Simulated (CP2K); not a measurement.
**SiHBrOF (SMILES O[Si](F)Br) at AM1**

Aim: the energy change on altering one bond length of SiHBrOF at AM1, from 2 runs. 

The results are computed with CP2K 2026.2.

1 further run of the same task is left out (it didn't finish).

## Step 1: The system as given

SiHBrOF: 5 atoms, total charge 0, spin state doublet. As SMILES, `O[Si](F)Br`. The coordinates come from a GFN2-xTB relaxation. This is one conformer, not always the lowest.

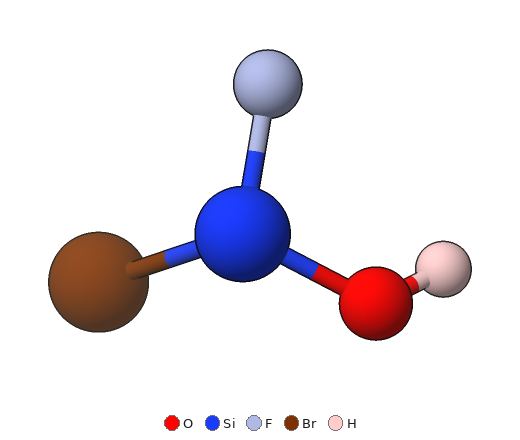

The structure, seen from a chosen angle (oxygen red, silicon blue, fluorine light blue, bromine brown, hydrogen pink).

## Step 2: Energy and gradient at AM1

molecule.xyz

```xyz
5

O     -0.905630     0.636710     0.544060
Si     0.559930    -0.006190     0.456610
F      0.346960    -1.582910     0.181590
Br     1.688260     0.695760    -1.324120
H     -1.689530     0.256630     0.141860
```

molecule.inp

```
&GLOBAL
    PROJECT molecule
    RUN_TYPE ENERGY_FORCE
    PRINT_LEVEL MEDIUM
&END

&FORCE_EVAL
    METHOD QUICKSTEP
    &DFT
        MULTIPLICITY 2
        UKS T
        ! Quickstep
        &QS
            METHOD AM1
            EPS_DEFAULT 1.0E-10
            &SE
                &COULOMB
                    CUTOFF [angstrom] 50
                    RC_RANGE [angstrom] 0
                &END
                &EXCHANGE
                    CUTOFF [angstrom] 50
                    RC_RANGE [angstrom] 0
                &END
            &END
        &END
        ! no periodic images
        &POISSON
            PERIODIC NONE
            POISSON_SOLVER ANALYTIC
        &END
        &SCF
            SCF_GUESS ATOMIC
            EPS_SCF 1.0E-06
            MAX_SCF 100
            &DIAGONALIZATION
                ALGORITHM STANDARD
            &END
            &MIXING
                METHOD DIRECT_P_MIXING
                ALPHA 0.4
            &END
        &END
        &PRINT
            &MOMENTS
                PERIODIC F
                REFERENCE COM
                MAX_MOMENT 1
            &END
            &MO ON
                ENERGIES T
                OCCUPATION_NUMBERS T
                NDIGITS 6
                &EACH
                    QS_SCF 0
                &END
                ADD_LAST NUMERIC
            &END
            &HIRSHFELD OFF
            &END
        &END
    &END
    &SUBSYS
        ! vacuum box
        &CELL
            ABC 11.4 10.3 9.9
            PERIODIC NONE
        &END
        &TOPOLOGY
            COORD_FILE_NAME molecule.xyz
            COORD_FILE_FORMAT XYZ
            &CENTER_COORDINATES
            &END
        &END
    &END
    ! extra output
    &PRINT
        &FORCES ON
        &END
    &END
&END
```

Launch:

```console
OMP_NUM_THREADS=1 cp2k.psmp -i molecule.inp > molecule.out 2>&1
```

Standard output:

```text
CP2K| version string:                                       CP2K version 2026.2
[...]
 GLOBAL| Method name                                                        CP2K
[...]
 GLOBAL| Run type                                                   ENERGY_FORCE
[...]
                             - Atoms:                                          5
[...]
                             - Spherical basis functions:                     17
[...]
 Number of electrons:                                                         13
[...]
     1 P_Mix/Diag. 0.40E+00    0.0     0.36375720       -42.8625133428 -4.29E+01
[...]
    20 DIIS/Diag.  0.17E-06    0.0     0.00000039       -46.2963527837 -2.00E-12
  *** SCF run converged in    20 steps ***
  Core-core repulsion energy [eV]:                           1327.44245729362024
  Core Hamiltonian energy [eV]:                             -2151.84638789080918
  Two-electron integral energy [eV]:                         -870.76779231526086
  Electronic energy [eV]:                                   -2587.23028404843990
  Total energy [eV]:                                        -1259.78782675481943
  Atomic reference energy [eV]:                              1252.62349866561840
  Heat of formation [kcal/mol]:                              -165.21334367425774
[...]
 SE_DIPOLE| Moment [Debye]          1.52820030       0.52711920      -2.32605114
 SE_DIPOLE| Derivative [a.u.]       0.00000000       0.00000000       0.00000000
 ENERGY| Total FORCE_EVAL ( QS ) energy [hartree]            -46.296352783663671
 FORCES| Atomic forces [hartree/bohr]
 FORCES|   Atom     x               y               z               |f|
 FORCES|      1 -9.63378933E-02  3.42582514E-02  5.61749959E-03   1.02402020E-01
 FORCES|      2  8.47684093E-02 -4.76087051E-02 -1.40175758E-02   9.82281245E-02
 FORCES|      3 -5.05708533E-03 -3.60026243E-03  1.21576796E-02   1.36508306E-02
 FORCES|      4  1.27172918E-02  1.28969159E-02 -8.44960380E-03   1.99863892E-02
 FORCES|      5  3.90927745E-03  4.05380028E-03  4.69200042E-03   7.33011698E-03
 FORCES| Sum    -7.21644966E-16 -1.66533454E-16  8.32667268E-17
 FORCES| Total atomic force                                       7.45277261E-16
[...]
```

It took 0.22 s on 1 thread of Arm Neoverse V2, shared host.

## Step 3: The distorted shape

molecule.xyz

```xyz
5

O     -0.831084     1.188607     0.640325
Si     0.634476     0.545707     0.552875
F      0.346960    -1.582910     0.181590
Br     1.762806     1.247657    -1.227855
H     -1.614984     0.808527     0.238125
```

qs.inp

```
&GLOBAL
 PROJECT_NAME qs
 RUN_TYPE ENERGY_FORCE
 PRINT_LEVEL MEDIUM
&END GLOBAL

&FORCE_EVAL
 METHOD QUICKSTEP
 &DFT
  MULTIPLICITY 2
  LSD T
  &QS
   METHOD AM1
   EPS_DEFAULT 1.0E-10
   &SE
    &COULOMB
     CUTOFF [angstrom] 50
     RC_RANGE [angstrom] 0
    &END COULOMB
    &EXCHANGE
     CUTOFF [angstrom] 50
     RC_RANGE [angstrom] 0
    &END EXCHANGE
   &END SE
  &END QS
  &POISSON
   PERIODIC NONE
   POISSON_SOLVER ANALYTIC
  &END POISSON
  ! SCF settings
  &SCF
   SCF_GUESS ATOMIC
   EPS_SCF 1.0E-06
   MAX_SCF 100
   &DIAGONALIZATION
    ALGORITHM STANDARD
   &END DIAGONALIZATION
   &MIXING
    METHOD DIRECT_P_MIXING
    ALPHA 0.4
   &END MIXING
  &END SCF
  ! extra output
  &PRINT
   &MOMENTS
    PERIODIC F
    REFERENCE COM
    MAX_MOMENT 1
   &END MOMENTS
   &MO ON
    ENERGIES T
    OCCUPATION_NUMBERS T
    NDIGITS 6
    &EACH
     QS_SCF 0
    &END EACH
    ADD_LAST NUMERIC
   &END MO
   &HIRSHFELD OFF
   &END HIRSHFELD
  &END PRINT
 &END DFT
 ! atoms, cell and kinds
 &SUBSYS
  ! box in angstrom
  &CELL
   ABC 11.4 10.8 9.9
   PERIODIC NONE
  &END CELL
  &TOPOLOGY
   COORD_FILE_NAME molecule.xyz
   COORD_FILE_FORMAT XYZ
   &CENTER_COORDINATES
   &END CENTER_COORDINATES
  &END TOPOLOGY
 &END SUBSYS
 ! extra output
 &PRINT
  &FORCES ON
  &END FORCES
 &END PRINT
&END FORCE_EVAL
```

Launch:

```console
OMP_NUM_THREADS=1 cp2k.psmp qs.inp > qs.out
```

Standard output:

```text
CP2K| version string:                                       CP2K version 2026.2
[...]
 GLOBAL| Method name                                                        CP2K
[...]
 GLOBAL| Run type                                                   ENERGY_FORCE
[...]
                             - Atoms:                                          5
[...]
                             - Spherical basis functions:                     17
[...]
 Number of electrons:                                                         13
[...]
     1 P_Mix/Diag. 0.40E+00    0.0     0.37818473       -43.0146702887 -4.30E+01
[...]
    24 DIIS/Diag.  0.21E-06    0.0     0.00000020       -46.1891878393 -2.55E-12
  *** SCF run converged in    24 steps ***
  Core-core repulsion energy [eV]:                           1223.07999433725854
  Core Hamiltonian energy [eV]:                             -2142.11778585754291
  Two-electron integral energy [eV]:                         -675.66785759273034
  Electronic energy [eV]:                                   -2479.95171465390831
  Total energy [eV]:                                        -1256.87172031664977
  Atomic reference energy [eV]:                              1252.62349866561840
  Heat of formation [kcal/mol]:                               -97.96632634597029
[...]
 SE_DIPOLE| Moment [Debye]          1.33398854      -1.73521771      -2.02647734
 SE_DIPOLE| Derivative [a.u.]       0.00000000       0.00000000       0.00000000
 ENERGY| Total FORCE_EVAL ( QS ) energy [hartree]            -46.189187839258935
 FORCES| Atomic forces [hartree/bohr]
 FORCES|   Atom     x               y               z               |f|
 FORCES|      1 -8.94090645E-02  3.00909136E-02  5.06046624E-03   9.44724945E-02
 FORCES|      2  7.17829624E-02 -1.29083179E-01 -3.02036671E-02   1.50756500E-01
 FORCES|      3  1.09932057E-02  9.59557100E-02  1.89090271E-02   9.84169709E-02
 FORCES|      4  4.56999113E-03  4.10944750E-04  1.83224450E-03   4.94073015E-03
 FORCES|      5  2.06290521E-03  2.62561097E-03  4.40192919E-03   5.52506936E-03
 FORCES| Sum    -6.93889390E-17  3.60822483E-16  1.66533454E-16
 FORCES| Total atomic force                                       4.03411800E-16
[...]
```

Run time: 0.24 s. Hardware: 1 thread of Arm Neoverse V2, shared host.

## Step 4: Outcome

Level: AM1.

| quantity | value |
| --- | --- |
| first shape: total energy | -46.29635 Eh |
| first shape: dipole moment | 2.83 D |
| first shape: HOMO energy (highest over α and β) | -9.32 eV |
| first shape: heat of formation at this unrelaxed shape | -165.2 kcal/mol |
| first shape: largest force on an atom | 5.266 eV/Å |
| distorted shape: total energy | -46.18919 Eh |
| distorted shape: dipole moment | 2.98 D |
| distorted shape: HOMO energy (highest over α and β) | -9.93 eV |
| distorted shape: heat of formation at this unrelaxed shape | -98.0 kcal/mol |
| distorted shape: largest force on an atom | 7.752 eV/Å |
| energy change with the Si2–F3 bond stretched from 1.615 to 2.180 Å | 2.916 eV |

What this shows: With the Si2–F3 bond stretched from 1.615 to 2.180 Å the energy rises by 2.92 eV (281 kJ/mol). The first shape isn't relaxed at this level, so the change isn't measured from a minimum. The largest force (first shape) is 5.27 eV/Å: the shape isn't a stationary point for this species at this level.
